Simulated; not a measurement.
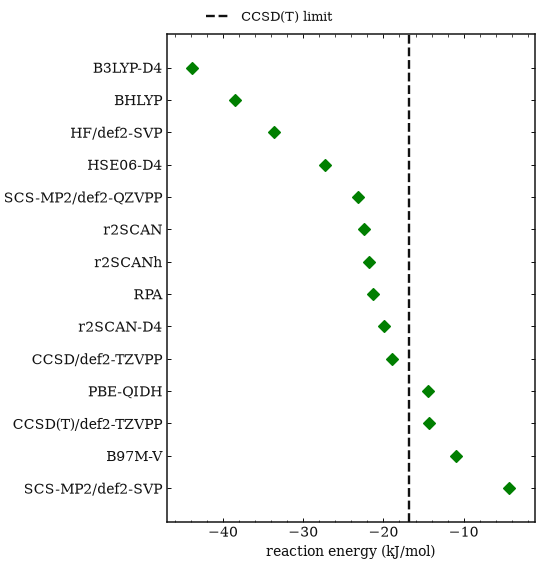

Electronic reaction energy of CH₄ClFOSn (C[O][SnH]([F])[Cl]) → SnClF ([F][Sn][Cl]) [singlet] + CH₄O (CO) (SMILES in brackets) at several levels (functionals in def2-TZVPP unless a basis is named), isolated molecules at PBE0-D4 triple-zeta geometries, minima by their frequencies, no zero-point or thermal terms. The line is frozen-core CCSD(T) at the basis limit (MP2 extrapolated from triple and quadruple zeta, plus CCSD(T) less MP2 in a smaller set). RPA and PBE-QIDH hold a correlation term that converges slowly with the basis, so part of the distance to the limit is basis error. No dispersion term is added to BHLYP, r2SCAN, r2SCANh and PBE-QIDH. The distance of HF/def2-SVP, SCS-MP2/def2-QZVPP, CCSD/def2-TZVPP, CCSD(T)/def2-TZVPP and SCS-MP2/def2-SVP to the limit includes basis error. Core potentials past Kr.

Q: Which level comes closest to the line (CCSD(T) limit), and which misses most?

A: Closest CCSD/def2-TZVPP (−18.9 kJ/mol), against −16.8 kJ/mol; farthest B3LYP-D4 (−43.9 kJ/mol).

Q: Give the values.

A:
| level | kJ/mol | less CCSD(T) limit |
| --- | --- | --- |
| B3LYP-D4 | −43.9 | −27.0 |
| BHLYP | −38.5 | −21.7 |
| HF/def2-SVP | −33.7 | −16.9 |
| HSE06-D4 | −27.3 | −10.5 |
| SCS-MP2/def2-QZVPP | −23.2 | −6.4 |
| r2SCAN | −22.5 | −5.6 |
| r2SCANh | −21.8 | −5.0 |
| RPA | −21.3 | −4.5 |
| r2SCAN-D4 | −19.9 | −3.1 |
| CCSD/def2-TZVPP | −18.9 | −2.1 |
| PBE-QIDH | −14.5 | 2.4 |
| CCSD(T)/def2-TZVPP | −14.3 | 2.5 |
| B97M-V | −10.9 | 5.9 |
| SCS-MP2/def2-SVP | −4.3 | 12.5 |
| CCSD(T) limit | −16.8 | 0.0 |

Known limits of this run: outer-core shells are correlated without core-valence functions, which makes the correlated values less sure; spin-orbit coupling is left out, and with Sn it can shift these values; one conformer of each flexible molecule.
